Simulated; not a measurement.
# Geometry relaxation of SiH5

System: SiH5, multiplicity 2.
Method: UKS PBE0/def2-SVP.

The input holds or restrains some coordinates. It belongs to a series of runs on one base structure; here: pulled along the bonds that form and break, towards end B. Figures and captions count atoms from 1; the log counts them from 0 in places.

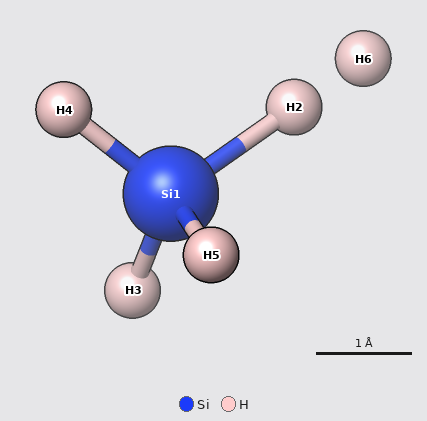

Fig. 1: The input geometry (ball-and-stick view, seen at a tilt; atoms are numbered from 1 in the order of the input). Bond lengths as drawn: H–Si 1.46 to 1.71 Å.

Input file:
```yaml
crystal:
  periodic: [false, false, false]
  atoms:
    - { symbol: Si, position_ang: [0.0, 0.0, 0.0] }
    - { symbol: H, position_ang: [0.0, 0.0, 1.71] }
    - { symbol: H, position_ang: [1.3768, 0.0, -0.4862] }
    - { symbol: H, position_ang: [-0.6877, 1.1914, -0.4862] }
    - { symbol: H, position_ang: [-0.6877, -1.1914, -0.4862] }
    - { symbol: H, position_ang: [0.0, 0.0, 2.67] }
magnetization:
  spin_polarized: true
  initial_magnetization: 1
basis:
  gaussian: { orbitals: def2-SVP }
hamiltonian:
  xc: pbe0
relax:
  f_tol: 0.15
  max_steps: 25
  restrain:
    - { distance: [1, 5], at: 0.66, k: 30.0 }
    - { distance: [0, 1], at: 2.66, k: 30.0 }
output:
  orbitals: {}
```

Command:
```bash
dft run input.yaml --threads 1 --pin off --max-ram 2048MiB --backend cpu --events-out ev --progress --plain --runs-dir out
```

Output:
```
The last accepted step is kept in [file] (removed where the run ends without a failure and the disk answers)
Engine: dft, aarch64-unknown-linux-gnu
Functional definition: PBE0
  parameter a = 0.25
  parameter kappa = 0.804
  parameter beta = 0.06672455060314922
  exchange = (1 - a)*pbe_x(kappa = kappa, mu = beta*pi^2/3) + a*exact_x
  correlation = pbe_c(beta = beta)
446 factors; integrals over basis functions are off by at most 5.8e-4 eV
mean field evaluation 1: about -7949.6273 eV, gradient 5.0e0 eV
mean field evaluation 2: about -7949.8501 eV, gradient 1.4e0 eV
mean field evaluation 4: about -7949.8737 eV, gradient 2.0e-1 eV
mean field evaluation 8: about -7949.8757 eV, gradient 2.7e-3 eV
mean field -7949.87566520 eV, -292.1525420769 hartree, gradient 6.7e-5 eV, S^2 0.758486; 0 other end points of the search recorded, 0 dependent functions left out
the calculation of the forces begins
reference -7949.87568960 eV, -292.1525429737 hartree; 10, 9 occupied and 33, 34 virtual orbitals, 446 factors
relax step   1: F+E_penalty+E_count = -7949.87566520 eV  Δ(F+E_penalty+E_count) = +0.000e0 eV  max|allowed force component| = 8.675e-1 eV/Å  E_restraint = 14.88750000 eV  max|allowed force component, restraints' pulls added| = 3.837e1 eV/Å  Δτ_max = 0.0000 Å  (23 SCF iters, accepted)
  distance H 1 - H 5 = 0.9600 Å
  distance Si 0 - H 1 = 1.7100 Å
these checks for a lower state are left out or cut short: starts, cluster_reference, orbital_swaps, neighbouring_geometries, increment
446 factors; integrals over basis functions are off by at most 5.5e-4 eV
mean field evaluation 16: about -7949.9777 eV, gradient 7.4e-1 eV
mean field -7949.98734842 eV, -292.1566463596 hartree, gradient 2.0e-5 eV, S^2 0.754958; 0 other end points of the search recorded, 0 dependent functions left out
the calculation of the forces begins
reference -7949.98736974 eV, -292.1566471431 hartree; 10, 9 occupied and 33, 34 virtual orbitals, 446 factors
relax step   2: F+E_penalty+E_count = -7949.98734842 eV  Δ(F+E_penalty+E_count) = -1.117e-1 eV  max|allowed force component| = 1.614e0 eV/Å  E_restraint = 5.49822044 eV  max|allowed force component, restraints' pulls added| = 1.982e1 eV/Å  Δτ_max = 0.1949 Å  (26 SCF iters, accepted)
  distance H 1 - H 5 = 0.7530 Å
  distance Si 0 - H 1 = 2.0618 Å
these checks for a lower state are left out or cut short: starts, cluster_reference, orbital_swaps, neighbouring_geometries, increment
446 factors; integrals over basis functions are off by at most 5.1e-4 eV
mean field -7949.81443200 eV, -292.1502917984 hartree, gradient 2.8e-5 eV, S^2 0.755351; 0 other end points of the search recorded, 0 dependent functions left out
the calculation of the forces begins
reference -7949.81445316 eV, -292.1502925759 hartree; 10, 9 occupied and 33, 34 virtual orbitals, 446 factors
relax step   3: F+E_penalty+E_count = -7949.81443200 eV  Δ(F+E_penalty+E_count) = +1.729e-1 eV  max|allowed force component| = 5.346e0 eV/Å  E_restraint = 0.77434377 eV  max|allowed force component, restraints' pulls added| = 6.436e0 eV/Å  Δτ_max = 0.1997 Å  (25 SCF iters, accepted)
  distance H 1 - H 5 = 0.6613 Å
  distance Si 0 - H 1 = 2.4328 Å
these checks for a lower state are left out or cut short: starts, cluster_reference, orbital_swaps, neighbouring_geometries, increment
446 factors; integrals over basis functions are off by at most 5.9e-4 eV
mean field evaluation 32: about -7950.1525 eV, gradient 3.7e-5 eV
mean field -7950.15254501 eV, -292.1627172222 hartree, gradient 6.2e-5 eV, S^2 0.755840; 0 other end points of the search recorded, 0 dependent functions left out
the calculation of the forces begins
reference -7950.15256694 eV, -292.1627180282 hartree; 10, 9 occupied and 33, 34 virtual orbitals, 446 factors
relax step   4: F+E_penalty+E_count = -7950.15254501 eV  Δ(F+E_penalty+E_count) = -3.381e-1 eV  max|allowed force component| = 1.320e0 eV/Å  E_restraint = 0.08272420 eV  max|allowed force component, restraints' pulls added| = 1.044e0 eV/Å  Δτ_max = 0.1997 Å  (23 SCF iters, accepted)
  distance H 1 - H 5 = 0.7343 Å
  distance Si 0 - H 1 = 2.6613 Å
these checks for a lower state are left out or cut short: starts, cluster_reference, orbital_swaps, neighbouring_geometries, increment
446 factors; integrals over basis functions are off by at most 7.4e-4 eV
mean field -7950.28845909 eV, -292.1677119724 hartree, gradient 2.5e-5 eV, S^2 0.752917; 0 other end points of the search recorded, 0 dependent functions left out
the calculation of the forces begins
reference -7950.28848124 eV, -292.1677127864 hartree; 10, 9 occupied and 33, 34 virtual orbitals, 446 factors
relax step   5: F+E_penalty+E_count = -7950.28845909 eV  Δ(F+E_penalty+E_count) = -1.359e-1 eV  max|allowed force component| = 1.543e0 eV/Å  E_restraint = 0.07128521 eV  max|allowed force component, restraints' pulls added| = 7.808e-1 eV/Å  Δτ_max = 0.1441 Å  (26 SCF iters, accepted)
  distance H 1 - H 5 = 0.7289 Å
  distance Si 0 - H 1 = 2.6575 Å
these checks for a lower state are left out or cut short: starts, cluster_reference, orbital_swaps, neighbouring_geometries, increment
446 factors; integrals over basis functions are off by at most 6.6e-4 eV
mean field -7950.23349801 eV, -292.1656921899 hartree, gradient 5.5e-5 eV, S^2 0.752205; 0 other end points of the search recorded, 0 dependent functions left out
the calculation of the forces begins
reference -7950.23352058 eV, -292.1656930194 hartree; 10, 9 occupied and 33, 34 virtual orbitals, 446 factors
relax step   6: F+E_penalty+E_count = -7950.23349801 eV  Δ(F+E_penalty+E_count) = +5.496e-2 eV  max|allowed force component| = 1.702e0 eV/Å  E_restraint = 0.06288041 eV  max|allowed force component, restraints' pulls added| = 8.286e-1 eV/Å  Δτ_max = 0.1126 Å  (23 SCF iters, rejected (line search))
  distance H 1 - H 5 = 0.7244 Å
  distance Si 0 - H 1 = 2.6667 Å
these checks for a lower state are left out or cut short: starts, cluster_reference, orbital_swaps, neighbouring_geometries, increment
446 factors; integrals over basis functions are off by at most 6.9e-4 eV
mean field -7950.28934031 eV, -292.1677443567 hartree, gradient 2.0e-5 eV, S^2 0.752657; 0 other end points of the search recorded, 0 dependent functions left out
the calculation of the forces begins
reference -7950.28936253 eV, -292.1677451732 hartree; 10, 9 occupied and 33, 34 virtual orbitals, 446 factors
relax step   7: F+E_penalty+E_count = -7950.28934031 eV  Δ(F+E_penalty+E_count) = -8.812e-4 eV  max|allowed force component| = 1.861e0 eV/Å  E_restraint = 0.05707833 eV  max|allowed force component, restraints' pulls added| = 7.117e-2 eV/Å  Δτ_max = 0.0387 Å  (23 SCF iters, accepted)
  distance H 1 - H 5 = 0.7214 Å
  distance Si 0 - H 1 = 2.6657 Å
446 factors; integrals over basis functions are off by at most 6.9e-4 eV
mean field evaluation 64: about -7950.2893 eV, gradient 1.5e-3 eV
```

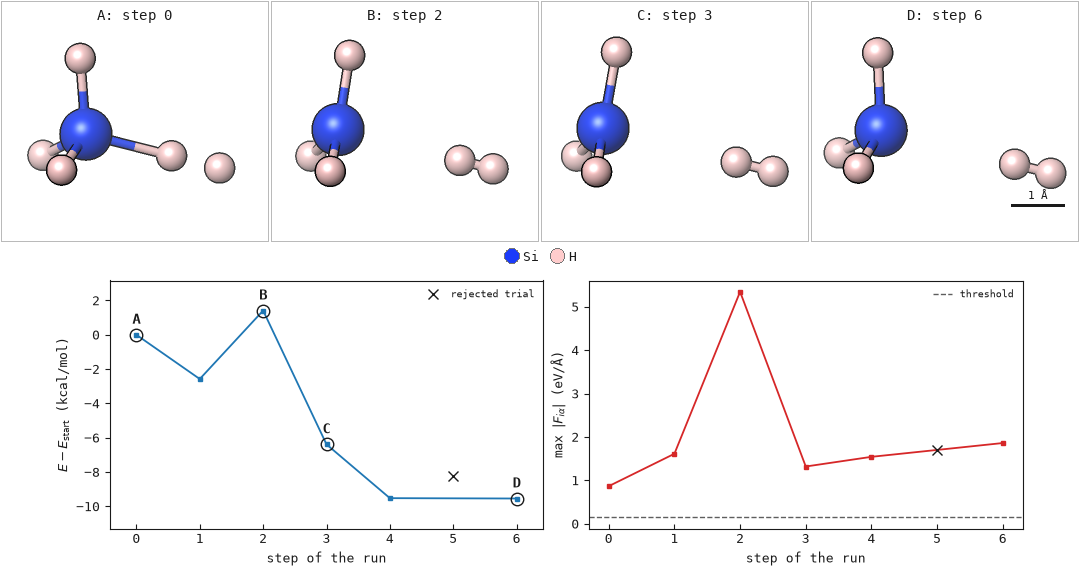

Fig. 2: Frames of the restrained relaxation (ball-and-stick view, seen at a tilt) above the curves, on which the letters mark them (the first geometry is step 0 here and step 1 in the log).

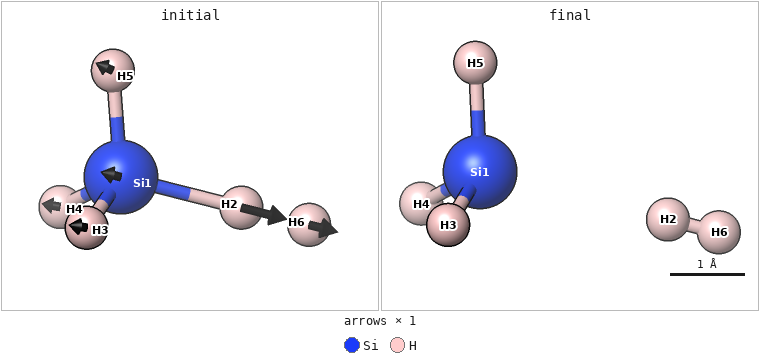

Fig. 3: Before (left) and after (right) the restrained relaxation, at one scale (ball-and-stick view, seen at a tilt). The black arrows give the displacements, at true length. Over 6 geometry steps the energy falls by 9.54 kcal/mol. The largest force component goes from 0.87 to 1.9 eV/Å. The line search rejected the trial step at point 5 (counted from 0) and went back. The atom that moves furthest after the best rigid fit is H2 (0.66 Å). Largest moves by element: H 0.66 Å, Si 0.30 Å. Among the contacts that change: Si1–H2 1.710 → 2.666 Å, H2–H6 0.960 → 0.721 Å, Si1–H3 1.460 → 1.490 Å. New bonds form: H2–H6 (0.96 → 0.72 Å). (Atoms are counted from 1 in the order of the input.)

```
mean field -7950.28934031 eV, -292.1677443567 hartree, gradient 2.0e-5 eV, S^2 0.752657; 1 other end points of the search recorded, 0 dependent functions left out
the calculation of the forces begins
reference -7950.28936253 eV, -292.1677451732 hartree; 10, 9 occupied and 33, 34 virtual orbitals, 446 factors
Total energy: -7950.28936253 eV, -292.1677451732 hartree
Atom 0 at     0.000578    -0.000000    -0.295794 Å, force    -0.000620    -0.000000    -0.153602 eV/Å
Atom 1 at     0.000542     0.000000     2.369919 Å, force     0.003246    -0.000000    -1.677659 eV/Å
Atom 2 at     1.420335    -0.000000    -0.748408 Å, force     0.071172    -0.000000    -0.010201 eV/Å
Atom 3 at    -0.709590     1.229620    -0.747828 Å, force    -0.035211     0.061505    -0.009834 eV/Å
Atom 4 at    -0.709590    -1.229620    -0.747828 Å, force    -0.035211    -0.061505    -0.009834 eV/Å
Atom 5 at    -0.000875    -0.000000     3.091339 Å, force    -0.003376     0.000000     1.861130 eV/Å
Dipole moment:     0.000017     0.000000     0.006446 e Å
```

Trajectory as extended XYZ (Å, eV, eV/Å), 7 frames, from step=1 to step=7:
```
6
Properties=species:S:1:pos:R:3:forces:R:3 step=1 energy=-7949.87566
Si    0.0000    0.0000    0.0000    0.0214   0.0000  -0.1125
H     0.0000    0.0000    1.7100   -0.0001   0.0000   0.8675
H     1.3768    0.0000   -0.4862    0.6633   0.0000  -0.1444
H    -0.6877    1.1914   -0.4862   -0.3423   0.5930  -0.1519
H    -0.6877   -1.1914   -0.4862   -0.3423  -0.5930  -0.1519
H     0.0000    0.0000    2.6700    0.0000   0.0000  -0.3068
6
Properties=species:S:1:pos:R:3:forces:R:3 step=2 energy=-7949.98735
Si    0.0002    0.0000   -0.1569    0.0151   0.0000   0.4936
H     0.0000    0.0000    1.9049    0.0000   0.0000  -0.9180
H     1.3937    0.0000   -0.4948    1.0940   0.0000  -0.3939
H    -0.6962    1.2062   -0.4948   -0.5545   0.9610  -0.3978
H    -0.6962   -1.2062   -0.4948   -0.5545  -0.9610  -0.3978
H     0.0000    0.0000    2.6579   -0.0001   0.0000   1.6139
6
Properties=species:S:1:pos:R:3:forces:R:3 step=3 energy=-7949.81443
Si    0.0004    0.0000   -0.3566    0.0035   0.0000   0.3796
H    -0.0001    0.0000    2.0762   -0.0005   0.0000  -4.9532
H     1.4298    0.0000   -0.5119    0.9058   0.0000  -0.2572
H    -0.7143    1.2376   -0.5119   -0.4546   0.7885  -0.2576
H    -0.7143   -1.2376   -0.5119   -0.4546  -0.7885  -0.2576
H     0.0000    0.0000    2.7375    0.0005   0.0000   5.3460
6
Properties=species:S:1:pos:R:3:forces:R:3 step=4 energy=-7950.15254
Si    0.0005    0.0000   -0.4583    0.0000   0.0000   0.3205
H    -0.0004    0.0000    2.2030   -0.0007   0.0000  -1.1459
H     1.4755    0.0000   -0.5870   -0.0013   0.0000  -0.1649
H    -0.7371    1.2774   -0.5867    0.0007  -0.0007  -0.1649
H    -0.7371   -1.2774   -0.5867    0.0007   0.0007  -0.1649
H     0.0001    0.0000    2.9372    0.0007   0.0000   1.3202
6
Properties=species:S:1:pos:R:3:forces:R:3 step=5 energy=-7950.28846
Si    0.0005    0.0000   -0.3142    0.0010   0.0000  -0.1928
H    -0.0001    0.0000    2.3434    0.0003   0.0000  -1.3598
H     1.4525    0.0000   -0.7269   -0.3136   0.0000   0.0033
H    -0.7256    1.2576   -0.7265    0.1564  -0.2711   0.0030
H    -0.7256   -1.2576   -0.7265    0.1564   0.2711   0.0030
H    -0.0002    0.0000    3.0723   -0.0003   0.0000   1.5433
6
Properties=species:S:1:pos:R:3:forces:R:3 step=6 energy=-7950.23350 accepted=F
Si    0.0007    0.0000   -0.2308    0.0007   0.0000  -1.0310
H    -0.0005    0.0000    2.4359   -0.0004   0.0000  -1.5294
H     1.3827    0.0000   -0.8153    0.1027   0.0000   0.2865
H    -0.6907    1.1970   -0.8144   -0.0516   0.0899   0.2862
H    -0.6907   -1.1970   -0.8144   -0.0516  -0.0899   0.2862
H    -0.0002    0.0000    3.1603    0.0004   0.0000   1.7016
6
Properties=species:S:1:pos:R:3:forces:R:3 step=7 energy=-7950.28934
Si    0.0006    0.0000   -0.2958   -0.0006   0.0000  -0.1536
H     0.0005    0.0000    2.3699    0.0032   0.0000  -1.6777
H     1.4203    0.0000   -0.7484    0.0712   0.0000  -0.0102
H    -0.7096    1.2296   -0.7478   -0.0352   0.0615  -0.0098
H    -0.7096   -1.2296   -0.7478   -0.0352  -0.0615  -0.0098
H    -0.0009    0.0000    3.0913   -0.0034   0.0000   1.8611
```

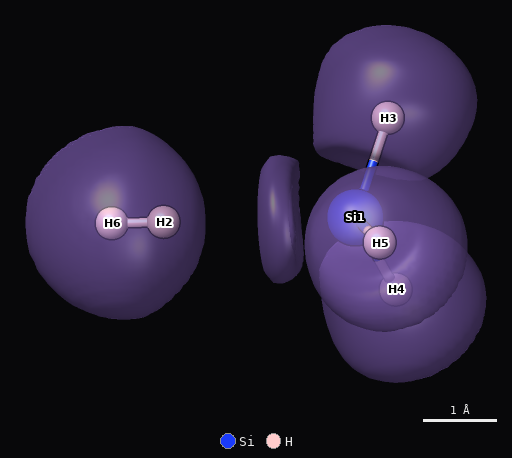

Fig. 4: Isosurface of the ELF at 0.75 (purple), seen at a tilt. Only the valence region is drawn (cores and ρ < 0.01 e/Å³ removed). Values along some short contacts: Si1···H2 (2.67 Å): the ELF is only about 0.10 between them (a non-bonded, intermolecular contact). H–H (0.72 Å): the ELF peaks at about 1 between the atoms; a covalent bond by its length.

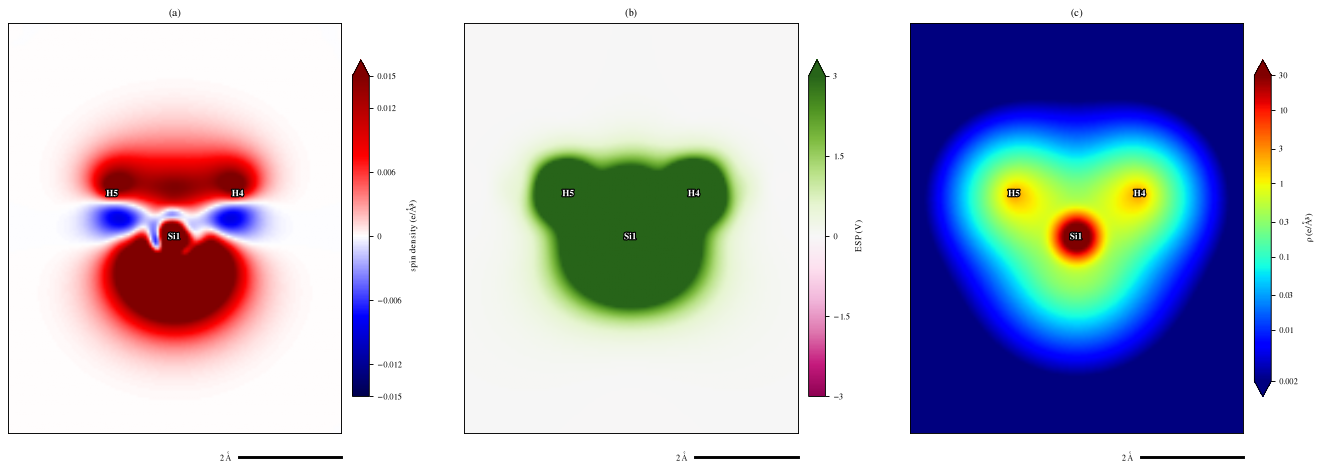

Fig. 5: (a) spin density; (b) electrostatic potential; (c) total electron density on the plane of atoms H4, Si1 and H5. The unpaired spin (1 electron) lies mostly on Si1 (about 0.8), in electrons by Hirshfeld's partition. The potential has no marked negative region in this plane.

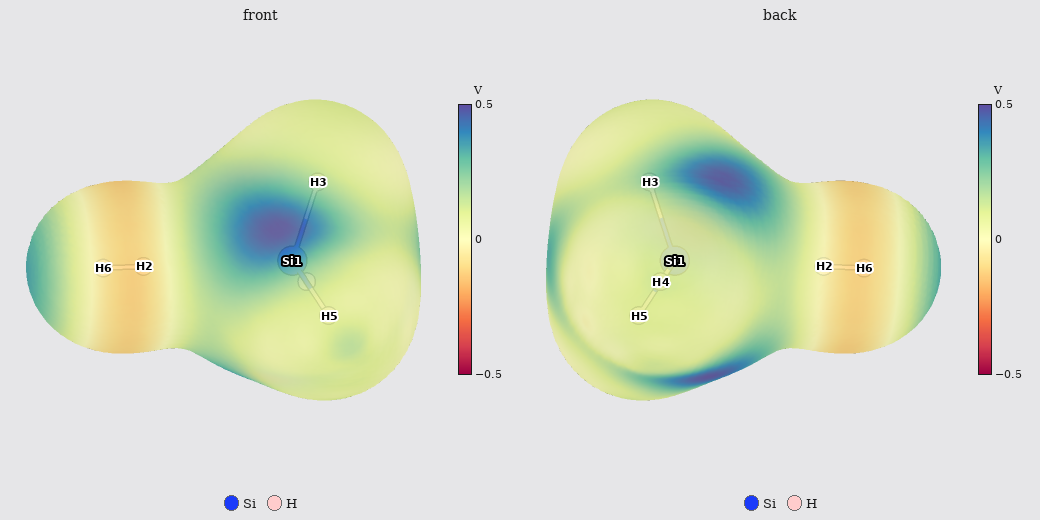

Fig. 6: The molecular electrostatic potential painted on the density surface at 0.001 e/bohr³, seen at a tilt and from behind; red is negative and blue positive. A positive charge is drawn to the negative regions and a negative charge to the positive ones.

Results in brief:

```json
{"quantity": "outcome", "value": "converged under the restraints of the input"}
{"quantity": "total energy", "value": "−7950.2894 eV"}
{"quantity": "mean-field energy", "value": "−7950.2894 eV"}
{"quantity": "⟨S²⟩", "value": "0.753"}
{"quantity": "largest force (length of the vector) at the end, held atoms and coordinates included", "value": "1.861 eV/Å"}
{"quantity": "hardware", "value": "1 thread of Arm Neoverse V1, 24 GiB of memory available, shared host"}
{"quantity": "wall time", "value": "8.1 s"}
{"quantity": "peak memory", "value": "0.097 GiB"}
```
